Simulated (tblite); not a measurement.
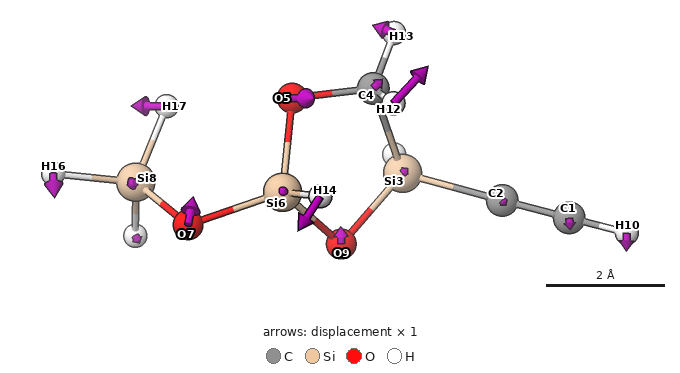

A relaxation of C$_{3}$H$_{8}$O$_{3}$Si$_{3}$. The starting structure is drawn; purple arrows show the displacements, at their true length. The two geometries are superimposed by the best rigid fit.

Style: ball-and-stick. Shown at a tilt.

Computed with GFN2-xTB geometry optimisation, gas phase in tblite 0.8.0. 

**What did the optimiser do to the structure, and how much energy did it gain?**

The energy falls by 36.5 kcal/mol in 105 geometry steps. The atom that moves furthest after the best rigid fit is an H atom (0.92 Å). Largest moves by element: H 0.92 Å, O 0.82 Å, C 0.24 Å, Si 0.22 Å. Some distances before and after: O–Si 1.704 → 1.604 Å, O–Si 1.717 → 1.621 Å, O–Si 1.731 → 1.643 Å, O–Si 1.697 → 1.628 Å. Among the angles between lasting bonds that change: Si–O–Si 110.2° → 146.7°, C–O–Si 101.6° → 117.8°, Si–O–Si 102.2° → 116.0°. Among other motions, torsion angles change about C–O by about 50°, O–Si by about 45°, O–Si by about 40°. Cost: 1.7 s on 1 thread of Arm Neoverse N1, with other jobs on the host.
